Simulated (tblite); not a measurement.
## Energy and gradient calculation, with input and output: GeBPH6 (charge +1)

The run: energy and gradient calculation of GeBPH6, charge +1, multiplicity 2. Method and program: IPEA1-xTB, U-SCC (tblite 0.8.0).

A bond length was changed on purpose from its optimised value.

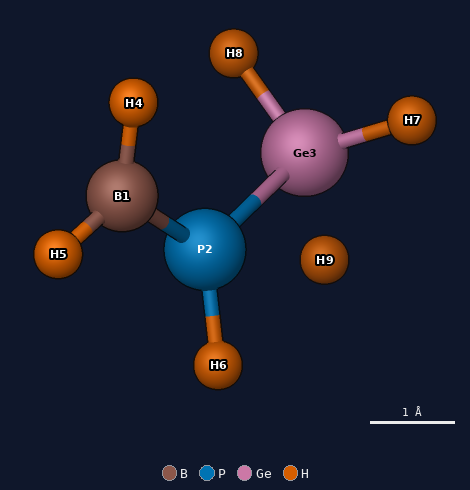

*The structure (ball-and-stick view, seen at a tilt; atoms are numbered from 1 in the order of the input). Sticks mark near contacts.*

Summary:

- outcome: converged
- total energy: −9.157309 hartree
- basis functions: 35
- largest force: 3.840 eV/Å
- hardware: 1 thread of Intel Xeon @ 2.50GHz (Skylake/Cascade Lake), 189 GiB of memory available, shared host
- peak memory: 0.067 GiB

The input (xtb_job.py):
```python
# IPEA1-xTB energy and gradient
import json
import numpy as np
from tblite.interface import Calculator
from tblite.interface import symbols_to_numbers

symbols = list(map(str, np.loadtxt("input.xyz", skiprows=2, usecols=0, dtype=str, ndmin=1)))
numbers = np.array(symbols_to_numbers(symbols))
positions = np.loadtxt("input.xyz", skiprows=2, usecols=(1, 2, 3), ndmin=2) / 0.52917721

tb = Calculator("IPEA1-xTB", numbers, positions, charge=1, uhf=1)
tb.set("verbosity", 0)
tb.set("accuracy", 0.1)
tb.add("spin-polarization", 1.0)
wfn = tb.singlepoint()

print(f"Total energy: {wfn.get('energy') * 27.211386:.8f} eV")
eps = np.atleast_2d(wfn.get("orbital-energies")) * 27.211386
occ = np.atleast_2d(wfn.get("orbital-occupations"))
filled = occ.sum(axis=0) if eps.shape[0] == 1 else occ[0]
homo = np.nonzero(filled > 0.5)[0].max()
print("  MO   occupation   energy/eV")
for i in range(max(0, homo - 4), min(eps.shape[1], homo + 5)):
    print(f"{i + 1:4d} {filled[i]:10.4f} {eps[0, i]:12.4f}")
mu = wfn.get("dipole") * 2.541746
print(f"dipole: {np.linalg.norm(mu):.4f} D, components " + " ".join(f"{c:.4f}" for c in mu))
q = wfn.get("charges")
g = wfn.get("gradient")
print("atom     charge      dE/dx        dE/dy        dE/dz   (Eh/bohr)")
for i, s in enumerate(symbols):
    print(f"{s:<2}{i + 1:<3} {q[i]:9.4f} {g[i, 0]:12.7f} {g[i, 1]:12.7f} {g[i, 2]:12.7f}")
print(f"gradient norm {np.linalg.norm(g):.6f} Eh/bohr")
out = {k: np.asarray(wfn.get(k)).tolist() for k in ("energy", "gradient", "charges", "dipole", "orbital-energies", "orbital-occupations")}
out.update(symbols=symbols, positions=(positions * 0.529177210903).tolist())
json.dump(out, open("results.json", "w"))
```

File input.xyz:
```
9

B     -0.994632     0.976459    -1.928515
P     -0.002222     0.632189    -0.422825
Ge     0.365628    -1.382081     0.711015
H     -1.314222     0.086069    -2.610075
H     -1.311942     2.069119    -2.176615
H      0.722568     1.697069     0.102345
H      1.424228    -2.062371    -0.099885
H     -0.940692    -2.103451     0.668665
H      0.957910    -0.865900     2.483610
```

Launch command:
```bash
python xtb_job.py
```

Log:
```
Total energy: -249.18306576 eV
  MO   occupation   energy/eV
   5     1.0000     -19.4054
   6     1.0000     -19.0347
   7     1.0000     -18.6807
   8     1.0000     -18.1845
   9     1.0000     -17.6479
  10     0.0000     -13.6673
  11     0.0000     -13.1871
  12     0.0000     -12.0636
  13     0.0000     -11.5152
dipole: 1.5574 D, components 0.4045 -0.1389 -1.4975
atom     charge      dE/dx        dE/dy        dE/dz   (Eh/bohr)
B 1      0.0717    0.0069739   -0.0029343    0.0119101
P 2      0.2276   -0.0225461    0.0146518   -0.0363750
Ge3     -0.1354   -0.0165748   -0.0326651   -0.0522021
H 4      0.0882    0.0034474    0.0131196    0.0093387
H 5      0.0894    0.0048206   -0.0158642    0.0017955
H 6      0.2012    0.0033669    0.0065331    0.0043122
H 7      0.1585   -0.0010549   -0.0024456   -0.0035085
H 8      0.1462   -0.0011959   -0.0010003   -0.0033444
H 9      0.1526    0.0227629    0.0206050    0.0680734
gradient norm 0.111999 Eh/bohr
```

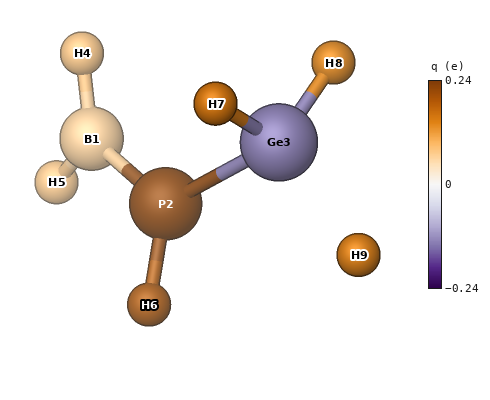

*Mulliken charges, as the colour of each atom (ball-and-stick view, seen at a tilt; atoms are numbered from 1 in the order of the input).*

By element: B +0.07, P +0.23, Ge −0.14 and H +0.09 to +0.20 e.

Time and hardware: the tblite run behind this (9 atoms in its input) needed 0.29 s (wall time) on one thread of Intel Xeon at 2.5 GHz (Skylake/Cascade Lake). The machine was shared, so the time is rough.
